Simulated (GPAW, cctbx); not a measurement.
# Where the spherical-atom model fails for BaZrO₃

BaZrO₃ in the cubic space group Pm3̄m, a = 4.224 Å. X-ray intensities were simulated from a PBE density from GPAW (a 550 eV cutoff and 5 × 5 × 5 k-points), with known thermal motion and noise (60,000 counts for the strongest reflection, and 0.5 % on top), and then refined in cctbx with spherical atoms, as is usual. The goodness of fit tells how far the misfit exceeds the noise, for three ranges of the data; d is the spacing of the reflecting planes.

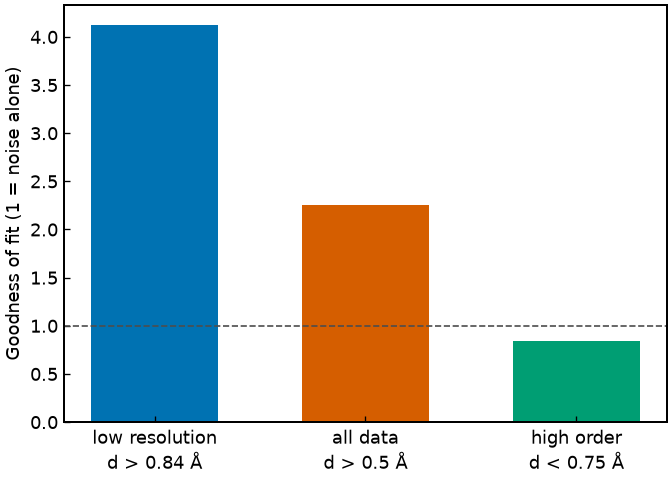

With the low-resolution data alone the goodness of fit is 4.1, with the high-order data 0.8. Electrons moved by bonding scatter mostly to low angles, and spherical atoms can't follow them there. In all three fits the displacement parameters stay within 5 % or three standard uncertainties of the true ones.

| data | unique reflections | goodness of fit | R1 (%) |
| --- | --- | --- | --- |
| low resolution | 26 | 4.12 | 0.49 |
| all data | 91 | 2.26 | 0.28 |
| high order | 58 | 0.84 | 0.13 |

Wall times of the underlying runs (BaZrO3), on shared hosts:

| program | run | level | atoms | k-mesh | cutoff | hardware | runs | wall time |
| --- | --- | --- | --- | --- | --- | --- | --- | --- |
| GPAW | SCF and density | PBE | 5 | 5×5×5 | 550 eV | 4 MPI ranks of Arm Neoverse V2 | 1 | 7.1 s |
| cctbx | simulated reflections | – | – | – | – | 1 thread of Arm Neoverse V2 | 1 | 0.24 s |
| cctbx | refinement | – | – | – | – | 1 thread of Arm Neoverse V2 | 3 | 0.34 to 0.39 s each |

Each time is that of one step. Some steps read the files of earlier runs, which need not all be listed here.
